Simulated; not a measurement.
# As3Ru: one candidate of a structure search, part 3 of 3

Aim: relax a trial structure of As3Ru and see where it ends.

DFT PBE, scalar-relativistic, plane waves, PAW. Earlier steps stand in the parts before.

## Step 4: Spin check on a coarse mesh

The input, input.yaml:

```yaml
crystal:
  lattice:
    - [4.0809373333, 0.0, 0.0]
    - [0.0, 4.0809373333, 0.0]
    - [0.0, 0.0, 4.0809373333]
  atoms:
    - { symbol: As, position: [0.0, 0.5, 0.5] }
    - { symbol: As, position: [0.5, 0.0, 0.5] }
    - { symbol: As, position: [0.5, 0.5, 0.0] }
    - { symbol: Ru, position: [0.0, 0.0, 0.0], spin: 1.0 }
basis:
  ecutwfc: 420
kpoints:
  mp_grid: { grid: [4, 4, 4] }
hamiltonian:
  xc: pbe
scf:
  occupations: { method: gaussian, width: 0.1 }
  lower_state_search: "off"
output:
  forces: true
  stress: true
  eigenvalues: true
  populations: true
magnetization:
  spin_polarized: true
```

Run with:

```bash
$ dft run input.yaml --threads 1 --pin off --max-ram 2560MiB --backend cpu --events-out ev --progress --plain --runs-dir out
```

The program printed, shortened:

```text
[...]
SCF converged after 21 iterations
Magnetization: 0.0006 μB (30.5003 up, 30.4997 down)
Absolute magnetization: 0.0009 μB (∫|ρ↑−ρ↓|, with the PAW one-centre terms)
Spin contamination: 0.0000 ħ² per cell (⟨S²⟩ above its minimum at these occupations)
[...]
        0.119880       0.000000       0.000000
       -0.000000       0.119880       0.000000
        0.000000       0.000000       0.119880
  P = ⅓ Tr σ = 0.1199 GPa (1.199 kbar)
--- Band table (eV; the first three rows and the last of 20) ---
[...]
--- Löwdin populations: 4 sites ---
  site symbol       q [e]    m [muB]
     0     As     14.9283    -0.0000
     1     As     14.9283    -0.0000
     2     As     14.9283    -0.0000
     3     Ru     15.9550     0.0008
  spilling = 0.004266 (of n_electrons = 61.000000)
```

Run time: 4.7 s. Hardware: 1 thread of Intel Xeon Platinum 8488C (Sapphire Rapids), shared host; peak memory 0.4 GiB.

Per atom:

| atom | Löwdin electrons |
| --- | --- |
| As1 | 14.93 |
| As2 | 14.93 |
| As3 | 14.93 |
| Ru4 | 15.96 |

The Löwdin counts miss 0.26 of the 61 electrons, which the atomic orbitals do not span, so they are no charges.

The same cell is solved with trial moments on Ru. The largest site moment that stays is 0.00 μB and the cell's total 0.00 μB. The workflow keeps spin only above 0.25 μB on a site, so the next run goes without spin.

## Step 5: Full relaxation

The end of the coarse run is made exact in the group found at a tolerance of 0.06 Å and reduced to its primitive cell.

The input, input.yaml:

```yaml
crystal:
  lattice:
    - [4.0809373333, 0.0, 0.0]
    - [0.0, 4.0809373333, 0.0]
    - [0.0, 0.0, 4.0809373333]
  atoms:
    - { symbol: As, position: [0.0, 0.5, 0.5] }
    - { symbol: As, position: [0.5, 0.0, 0.5] }
    - { symbol: As, position: [0.5, 0.5, 0.0] }
    - { symbol: Ru, position: [0.0, 0.0, 0.0] }
basis:
  ecutwfc: 420
kpoints:
  mp_grid: { grid: [12, 12, 12] }
hamiltonian:
  xc: pbe
scf:
  occupations: { method: gaussian, width: 0.1 }
output:
  forces: true
  stress: true
  eigenvalues: true
  write_density: true
  write_potential: true
  elf: true
  volumetric_format: npy
relax:
  adjacent_minimum: "off"
  f_tol: 0.01
  max_steps: 80
  cell: { stress_tol: 0.05 }
```

Run with:

```bash
$ dft run input.yaml --threads 1 --pin off --max-ram 2560MiB --backend cpu --events-out ev --progress --plain --runs-dir out
```

The program printed, shortened:

```text
Warning: RAYON_NUM_THREADS=1 ignored (pool sized by the plan → 1); use --threads N
[...]
Pseudopotentials: kind: paw
Pseudopotential: As, paw, valence charge 15, recommended cutoff 420 eV (normal), As.paw
Pseudopotential: Ru, paw, valence charge 16, recommended cutoff 420 eV (normal), Ru.paw
Functional definition: PBE
[...]
Crystal: 4 atoms, lattice volume = 67.964 Å³
[...]
  cell:  # Å, volume = 68.4641 Å³
    - [4.090918988644843, 3.209883240645393e-35, 0.0]
    - [-9.62964972193618e-35, 4.090918988644843, 0.0]
    - [0.0, 0.0, 4.090918988644843]
  atoms:
    - { symbol: As, position: [5.533959332245891e-48, 0.5, 0.5] }
    - { symbol: As, position: [0.5, 1.284931634376823e-48, 0.5] }
    - { symbol: As, position: [0.5, 0.5, 2.6826298368284316e-48] }
    - { symbol: Ru, position: [-5.080230253493843e-47, 1.6766436480177697e-49, -4.4710497280473857e-48] }
```

Wall time 29 s (1 thread of Intel Xeon Platinum 8488C (Sapphire Rapids), shared host); peak memory 0.53 GiB.

Relaxation path:

```csv
step,E - E(step 1) (eV/cell),largest force component (eV/Å),pressure (GPa),volume (Å³)
1,0.0000,0.0000,0.86,67.96
2,0.0009,0.0000,-1.02,69.07
3,-0.0012,0.0000,-0.01,68.46
4,-0.0013,0.0000,-0.01,68.46
```

Step 1 is the start. Step 4 repeats the geometry before it on a plane-wave basis chosen anew for that cell, so its energy need not be comparable with the rows above. Step 2 was tried and not accepted.

|  | before | after | change |
| --- | --- | --- | --- |
| a (Å) | 4.081 | 4.091 | +0.2 % |
| b (Å) | 4.081 | 4.091 | +0.2 % |
| c (Å) | 4.081 | 4.091 | +0.2 % |
| volume (Å³/atom) | 16.99 | 17.12 | +0.7 % |
| shortest distance (Å) | 2.886 | 2.893 | +0.2 % |
| space group (0.01 Å) | Pm-3m | Pm-3m | same |

The run keeps the 48 symmetry operations of the start, so it could not have lowered the symmetry.

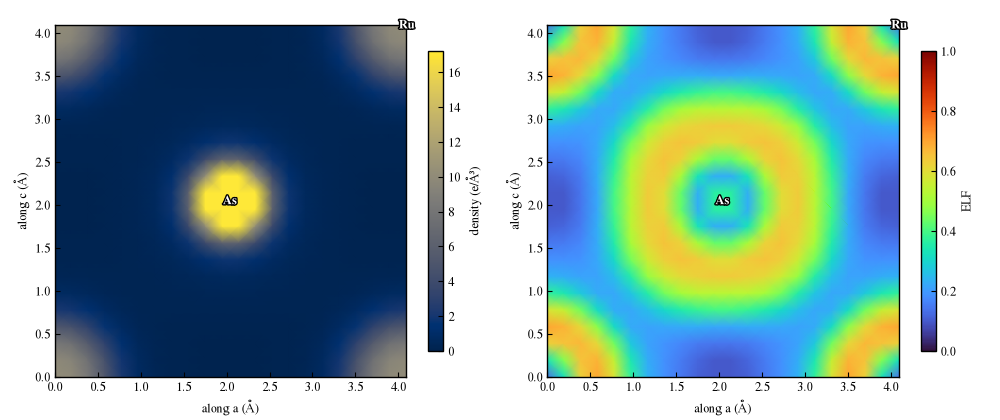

Density (left) and ELF (right) in a lattice plane of the grid's cell (edges 4.09 and 4.09 Å, at 0.000 of the third edge), which holds As and Ru. Only atoms in the plane are labelled; the density scale stops at 17.22 e/Å³. Both are smooth fields of the valence electrons: close to the nuclei they are not physical.

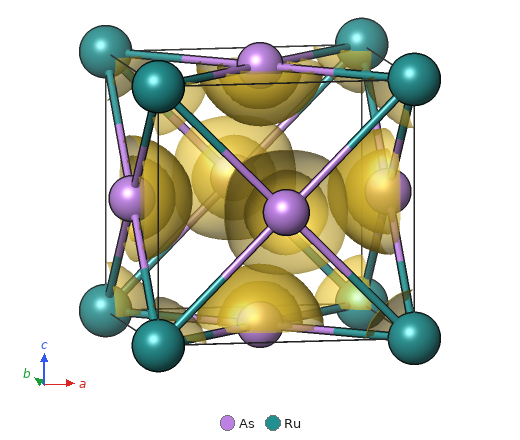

Surface of ELF = 0.59, drawn in one cell.

Maxima of ELF outside the ion cores: 0.65 in the shell around As, 0.8 Å from As.

## Step 6: Variant: hubbard.sites [{species: Ru, l: d, u_eff: 3.0}], hubbard.double_counting amf, occupations.method fermi_dirac, occupations.width 0.025

The input, input.yaml:

```yaml
crystal:
  lattice:
    - [4.0909189886, 0.0, 0.0]
    - [0.0, 4.0909189886, 0.0]
    - [0.0, 0.0, 4.0909189886]
  atoms:
    - { symbol: As, position: [0.0, 0.5, 0.5] }
    - { symbol: As, position: [0.5, 0.0, 0.5] }
    - { symbol: As, position: [0.5, 0.5, 0.0] }
    - { symbol: Ru, position: [0.0, 0.0, 0.0] }
basis:
  ecutwfc: 420
kpoints:
  mp_grid: { grid: [12, 12, 12] }
hamiltonian:
  xc: pbe
  hubbard: { sites: [{ species: Ru, l: d, u_eff: 3.0 }], double_counting: amf }
scf:
  occupations: { method: fermi_dirac, width: 0.025 }
output:
  forces: true
  eigenvalues: true
  stress: true
```

Run with:

```bash
$ dft run input.yaml --threads 1 --pin off --max-ram 2560MiB --backend cpu --events-out ev --progress --plain --runs-dir out
```

The program printed:

```text
Warning: RAYON_NUM_THREADS=1 ignored (pool sized by the plan → 1); use --threads N
As: projections on atomic orbitals take those of the free atom [Ar] 3d10 4s2 4p3, of charge +0.00 (hamiltonian.pseudopotentials.projection_atoms); the dataset's partial waves leave at most 1.7e-6 of an orbital's norm unspanned inside its sphere
Ru: projections on atomic orbitals take those of the free atom [Ar 3d10] 4s2 4p6 4d7 5s1, of charge +0.00 (hamiltonian.pseudopotentials.projection_atoms); the dataset's partial waves leave at most 8.1e-6 of an orbital's norm unspanned inside its sphere
Engine: dft, x86_64-unknown-linux-gnu
Pseudopotentials: kind: paw
Pseudopotential: As, paw, valence charge 15, recommended cutoff 420 eV (normal), As.paw
Pseudopotential: Ru, paw, valence charge 16, recommended cutoff 420 eV (normal), Ru.paw
Functional definition: PBE
  parameter kappa = 0.804
  parameter beta = 0.06672455060314922
  exchange = pbe_x(kappa = kappa, mu = beta*pi^2/3)
  correlation = pbe_c(beta = beta)
Crystal: 4 atoms, lattice volume = 68.464 Å³
Basis set: ecut = 420 eV, 1357 PW (Γ), exchange–correlation on 60×60×60 points (8 copies of the dense FFT grid, shifted against one another)
Bands: 37, of which v1, the nominal top of the filled ones, is band 31 counted from 1 (30 counted from 0)
Symmetry: 48 space group operations
Space group: Pm-3m (ITA 221), of the structure as read, at distance tolerance 4.1e-5 Å
k-points: 84 of 1728
Non-local potential: As, projectors of the file, l = 0: 2, l = 1: 2, l = 2: 3, l = 3: 1
Non-local potential: Ru, projectors of the file, l = 0: 3, l = 1: 2, l = 2: 2, l = 3: 1
PAW form: soft (Blöchl's): semilocal exchange-correlation on the pseudo side does not see the compensation charge
PAW one-centre angular grid: As, 590 points (default); XC on 64 Gauss nodes
PAW one-centre angular grid: Ru, 590 points (default); XC on 64 Gauss nodes
Initial density: superposition of atomic densities (chi_scale 0.1, normalization cell, long waves kept (reshape's long-wave potential 0.00 eV rms))
Initial wavefunctions: pseudopotential atomic-orbital guess
Functional: x = pbe(κ = 0.804, μ = 0.2195149727645171), c = pbe(β = 0.06672455060314922)
iter 1 solved again at ethr=1.27e-3 eV; its pass at ethr=3.10e-3 eV (dr2=7.78e-1 eV) is discarded
SCF iter   1: F=—  HF=-20445.259607 eV  |F-HF|=—  |Δ(HF+E_count)|=         —  Δρ=3.34e-2  dr2=7.82e-1  ethr=1.27e-3  ⟨swp⟩=1.0  Hψ=14495  notcnv=0
preconditioner: auto → Kerker (q_TF=auto, 2.676 Å⁻¹)  [metal: Δε(μ)=0.009 eV  Ē_g=7.699 eV  σ=0.025 eV  W_gap=0.09  n_scr=26 (ndim 8)  ℏωp=21.5 eV  f_vac=0.000  D(μ)=2.81/eV (n_scr^D=26)]
SCF iter   2: F=—  HF=-20445.183203 eV  |F-HF|=—  |Δ(HF+E_count)|=   7.64e-2  Δρ=1.65e-2  dr2=3.70e-1  ethr=1.27e-3  ⟨swp⟩=2.0  Hψ=4027  notcnv=0
SCF iter   3: F=—  HF=-20445.157704 eV  |F-HF|=—  |Δ(HF+E_count)|=   2.55e-2  Δρ=1.22e-2  dr2=8.85e-2  ethr=6.06e-4  ⟨swp⟩=2.0  Hψ=4117  notcnv=0  defer=91
SCF iter   4: F=—  HF=-20445.150388 eV  |F-HF|=—  |Δ(HF+E_count)|=   7.32e-3  Δρ=5.87e-3  dr2=2.14e-2  ethr=1.45e-4  ⟨swp⟩=2.5  Hψ=4920  notcnv=0  defer=120
SCF iter   5: F=—  HF=-20445.147348 eV  |F-HF|=—  |Δ(HF+E_count)|=   3.04e-3  Δρ=1.78e-3  dr2=2.29e-3  ethr=3.51e-5  ⟨swp⟩=3.0  Hψ=5951  notcnv=0  defer=120
SCF iter   6: F=—  HF=-20445.146922 eV  |F-HF|=—  |Δ(HF+E_count)|=   4.26e-4  Δρ=3.66e-4  dr2=1.22e-4  ethr=3.75e-6  ⟨swp⟩=3.0  Hψ=5597  notcnv=0  defer=120
SCF iter   7: F=—  HF=-20445.146914 eV  |F-HF|=—  |Δ(HF+E_count)|=   7.61e-6  Δρ=1.35e-4  dr2=2.77e-5  ethr=2.00e-7  ⟨swp⟩=2.2  Hψ=3993  notcnv=0  defer=120
SCF iter   8: F=—  HF=-20445.146912 eV  |F-HF|=—  |Δ(HF+E_count)|=   2.83e-6  Δρ=2.42e-5  dr2=9.17e-7  ethr=4.55e-8  ⟨swp⟩=1.2  Hψ=3034  notcnv=0  defer=120
SCF iter   9: F=-20445.146912 eV  HF=-20445.146912 eV  |F-HF|=5.49e-10  |Δ(HF+E_count)|=   7.69e-8  Δρ=3.07e-6  dr2=5.63e-9  ethr=1.64e-10  ⟨swp⟩=6.6  Hψ=13310  notcnv=0
SCF 1 converged in 9 iterations: F = -20445.146912 eV  dr2 = 5.63e-9
SCF converged after 9 iterations
Free energy (F): -20445.146912 eV
Harris-Foulkes:  -20445.146912 eV  (|F-HF|=5.49e-10)
Internal energy: -20445.139946 eV  (E = F + TS)
E sigma→0 (E₀):  -20445.143429 eV
Entropy (-TS):   -0.006965 eV (-1.741 meV/atom)
Fermi energy:    15.264457 eV
--- Per-component energies (eV) ---
  E_band       = -667.651176
  E_kinetic    = 824.297789
  E_local      = -5576.333994  (includes V_loc(G=0)·N_el)
  E_nonlocal   = -1665.302295
  E_hartree    = 2875.094184
  E_xc         = -428.677426
  E_vxc        = -477.315220  (∫ρ·V_xc dr)
  E_hubbard    = -0.105734  (on-site DFT+U / exact-exchange correction)
  E_vhub       = -0.211470  (the Hubbard potential's part of the band-sum identity)
  E_paw        = -8964.819498  (= ΣΔE_a)
  E_vpaw       = 477.028869  (= ΣTr[D̂ρ^β])
  E_aug_tail   = -0.000134  (compensation charges beyond the density's cutoff)
  E_ewald      = -7509.292838
  E_smearing   = -0.006965  (= −TS)
  E_closure    = -0.000000  (closes the sum)
  Σ components = -20445.146912   (vs F -20445.146912, Δ=0.00e0)
DFT+U double counting: amf (around mean field; hamiltonian.hubbard.double_counting)
--- Forces (eV/Å), atoms counted from 1 ---
  atom   1  As     0.00000000     0.00000000     0.00000000
  atom   2  As     0.00000000    -0.00000000     0.00000000
  atom   3  As     0.00000000    -0.00000000     0.00000000
  atom   4  Ru    -0.00000000    -0.00000000    -0.00000000
  max |Σ_I F_I| component: 1.18e-30 eV/Å
--- Stress (GPa, compression-positive) ---
        0.358563       0.000000       0.000000
       -0.000000       0.358563       0.000000
        0.000000       0.000000       0.358563
  P = ⅓ Tr σ = 0.3586 GPa (3.586 kbar)
--- Band table (eV; the first three rows and the last of 84) ---
  k-point 0: bands = ["-56.7258", "-26.7688", "-26.7688", "-26.7688", "-21.0316", "-21.0281", "-21.0281", "-21.0281", "-20.9875", "-20.9875", "-20.9640", "-20.9640", "-20.9524", "-20.9524", "-20.9524", "-20.9470", "-20.9470", "-20.9470", "-20.9228", "0.1773", "6.3367", "6.3367", "10.0878", "10.0878", "10.0878", "13.9734", "13.9734", "13.9734", "14.0254", "14.0254", "15.7232", "15.9992", "15.9992", "15.9992", "18.9172", "18.9172", "18.9172"]
  k-point 1: bands = ["-56.7258", "-26.7692", "-26.7688", "-26.7688", "-21.0308", "-21.0280", "-21.0268", "-21.0268", "-20.9881", "-20.9875", "-20.9640", "-20.9634", "-20.9537", "-20.9537", "-20.9524", "-20.9471", "-20.9470", "-20.9470", "-20.9234", "0.2339", "6.0846", "6.3716", "10.1117", "10.1117", "10.2856", "13.6872", "13.8749", "13.8749", "13.9806", "14.0662", "15.9409", "16.1326", "16.1326", "16.2950", "18.5858", "18.7075", "18.7075"]
  k-point 2: bands = ["-56.7258", "-26.7704", "-26.7688", "-26.7688", "-21.0287", "-21.0278", "-21.0231", "-21.0231", "-20.9898", "-20.9874", "-20.9638", "-20.9616", "-20.9576", "-20.9576", "-20.9524", "-20.9473", "-20.9468", "-20.9468", "-20.9251", "0.4020", "5.4723", "6.4715", "10.1780", "10.1780", "10.7597", "13.0138", "13.6678", "13.6678", "14.0006", "14.1624", "16.3612", "16.3612", "16.5859", "16.8404", "17.7888", "18.3423", "18.3423"]
  k-point 83: bands = ["-56.7254", "-26.7732", "-26.7732", "-26.7732", "-21.0148", "-21.0148", "-21.0148", "-20.9952", "-20.9952", "-20.9952", "-20.9851", "-20.9851", "-20.9851", "-20.9653", "-20.9402", "-20.9402", "-20.9350", "-20.9350", "-20.9350", "4.1883", "4.1883", "4.1883", "7.6978", "9.4983", "9.4983", "9.4983", "14.1886", "14.1886", "15.0750", "15.1449", "15.1449", "15.1449", "19.9555", "19.9555", "20.0464", "20.0464", "20.0464"]
Occupation matrices written to <dir>
```

Wall time 10 s (1 thread of Intel Xeon Platinum 8488C (Sapphire Rapids), shared host); peak memory 0.63 GiB.

| run | ending | energy change | pressure (GPa) | gap (eV) | force (eV/Å) | cycles | time |
| --- | --- | --- | --- | --- | --- | --- | --- |
| step 5 | converged | 0 | 0.0 | 0.00 | 0.00 | - | 29 s |
| variant | converged | -16.1 meV/atom (σ→0) (Hubbard term changed: no physical gain or loss) | 0.4 | 0.00 | 0.00 | 9 | 10 s |

Changing the Hubbard U, double counting of the Hubbard term and smearing moves the energy by -16.1 meV/atom (σ→0 values), and the pressure goes from 0.0 to 0.4 GPa. The U term adds an energy of its own, so the shift says nothing about which run is better.

## Step 7: Outcome

The summary covers parts 1 to 3. Changes of volume or cell count from the first structure of part 1.

| quantity | value |
| --- | --- |
| symmetry at the end (tolerance 0.05 Å) | space group Pm-3m (No. 221) |
| conventional cell | a = 4.091 Å, b = 4.091 Å, c = 4.091 Å, α = 90.00°, β = 90.00°, γ = 90.00° |
| volume | 17.12 Å³/atom |
| energy over the elements | +0.50 eV/atom |
| gap on the mesh | none (metal) |

In words: The symmetry goes from space group P4/mmm (No. 123) to space group Pm-3m (No. 221), and the volume per atom shrinks by 5.1 % from the first guess. The formation energy is positive, so the separate elements lie lower. No finished test with a distortion of lower symmetry is shown, so the end may be a saddle point. Other magnetic orders were not searched.
